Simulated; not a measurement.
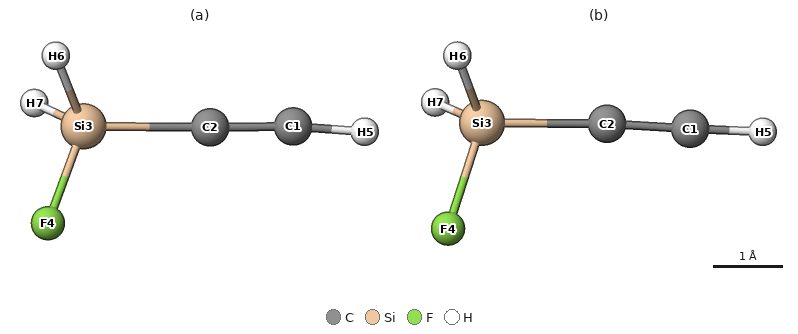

The structure of C₂H₃FSi before (left) and after (right) a relaxation, at one scale.

A ball-and-stick model, seen at a tilt.

The run prepares the start of a later molecular dynamics calculation, from a guessed geometry.

These are results of RKS r2SCAN-D4/6-31G, not measurements. (no spin polarisation; force threshold 0.02 eV/Å; at most 40 steps)

Question: Summarise the run.

Answer: F4 moves most after the best rigid fit: 0.091 Å. Largest moves by element: F 0.091 Å, Si 0.073 Å, C 0.067 Å, H 0.047 Å. Some distances before and after: Si3–F4 1.563 → 1.700 Å, Si3–H7 1.545 → 1.497 Å, C2–Si3 1.865 → 1.839 Å, C1–H5 1.052 → 1.067 Å. Bond angles that change, for instance: C2–C1–H5 173.3° → 179.0°, H6–Si3–H7 107.0° → 112.3°, F4–Si3–H6 111.0° → 107.9°. Over 4 accepted moves (5 points after the start) the energy falls by 37.8 kJ/mol. The largest force component goes from 3.6 to 0.017 eV/Å. The line search rejected the trial step at point 3 of the run, counted from 0.

Limits of the set-up: the basis has no polarisation functions, which atoms past neon need.

Run time: the r2SCAN-D4/6-31G relaxation behind this (7 atoms in its input) needed 12 s of wall time on one thread of Arm Neoverse V2, with a peak memory of 0.11 GiB. The host was shared, so the time is rough. The program was a development build.
